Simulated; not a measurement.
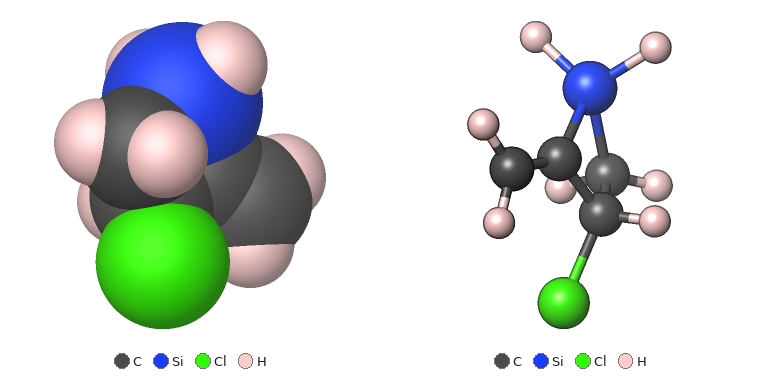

Figure made from data computed with an electronic-structure code.

The same structure drawn twice, from different directions.

Description:

Formula C₄H₇ClSi. As SMILES it reads `C=C1[SiH2]C[C@@H]1Cl`. Independent rings (smallest set): 1 of 4 members. Among its groups: alkene, C–Cl bond, Si–H bond. The point group is C1. Coordination, clear cases only: 1 C trigonal planar; 1 C tetrahedral.

Run time: the PBE0-D4/def2-TZVP relaxation behind this (13 atoms in its input) took 19 s on one NVIDIA H100 GPU, with 2 threads of AMD EPYC 7R13. The host and GPU were shared, so the time is rough. The program was a development build.
